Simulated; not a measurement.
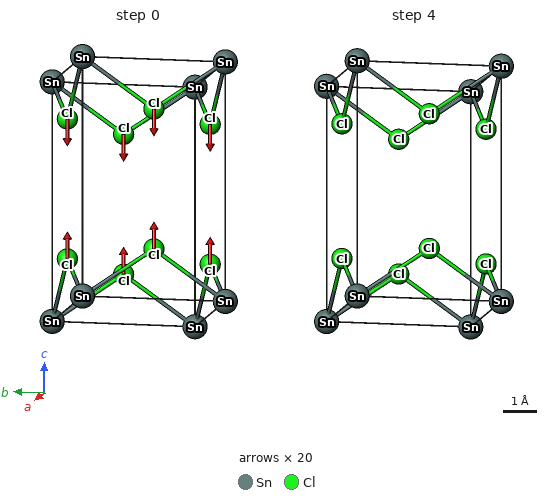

The structure of a crystal of SnCl$_{4}$ (a generated structure, set up in P4/mmm) before (left) and after (right) a relaxation, at one scale. The red arrows give the displacements (the part carried along by the change of the cell is left out), 20 times their true length.

Style: ball-and-stick. Shown: the cell of the calculation, from a free direction.

These are results of an electronic-structure code, DFT PBE, scalar-relativistic, plane waves, PAW, not measurements. (plane-wave cutoff 420 eV; k-point mesh 8 × 8 × 6; occupations gaussian; smearing width 0.1 eV; no spin polarisation; cell relaxed at fixed volume; force threshold 0.01 eV/Å; at most 30 steps)

**Describe what moved and what it gained.**

The largest moves relative to the cell, 0.043 Å, are those of Cl atoms. Sn stays in place. The drawn cell changes at constant volume: a = b 4.442 → 4.483 Å (+0.9 %), c 7.404 → 7.272 Å (−1.8 %). Near-neighbour distances that change, for instance: Cl–Sn 2.702 → 2.727 Å. The space group stays P4/mmm (No. 123). Over 3 accepted moves (4 points after the start) the energy falls by 2.9 meV per atom. Largest force component: 0.14 eV/Å at the start, 0.00076 eV/Å at the end. Pressure: 1.19 GPa at the start and 0.13 GPa at the end. The SCF was repeated once at an unchanged geometry on a basis and grid sized afresh for the cell, which shifted the energy by less than 0.05 meV per atom at most. Cost: 45 s on 1 thread of Intel(R) Xeon(R) Platinum 8488C (Sapphire Rapids) (shared host), peak memory 0.56 GiB.
